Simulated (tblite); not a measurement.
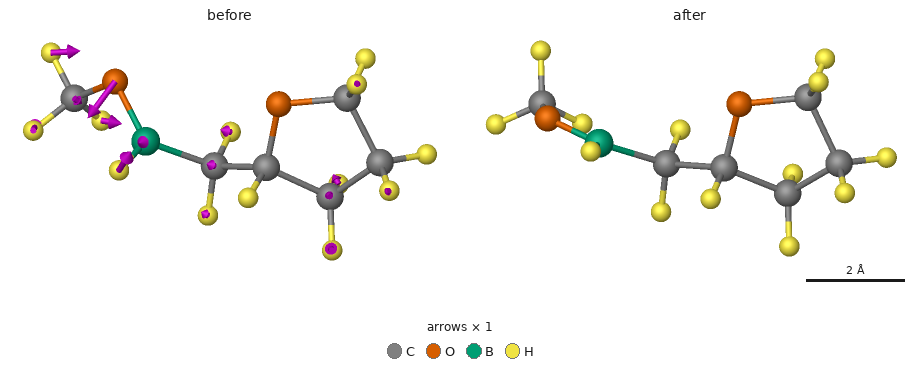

The structure of C6H13BO2 before (left) and after (right) a relaxation, at one scale. The purple arrows give the displacements, at their true length.

A ball-and-stick model, seen at a tilt.

All numbers below come from tblite 0.8.0, GFN2-xTB geometry optimisation, gas phase. 

Q: What changed between the two?

A: The largest move after the best rigid fit is that of an O atom, 0.96 Å. Largest moves by element: O 0.96 Å, H 0.82 Å, B 0.31 Å, C 0.23 Å. Near-neighbour distances that change, for instance: B–O 1.476 → 1.325 Å, C–C 1.499 → 1.525 Å, C–H 1.118 → 1.093 Å, C–O 1.406 → 1.424 Å. Among the angles between lasting bonds that change: C–O–B 109.3° → 127.2°, O–B–H 119.1° → 113.7°, O–B–C 120.2° → 125.3°. Among other motions, torsion angles change about B–O by about 90°, C–O by about 70°, B–C by about 40°. The energy falls by 114.4 kJ/mol in 87 geometry steps. Cost: 0.67 s on 1 thread of Arm Neoverse V1 (shared host).
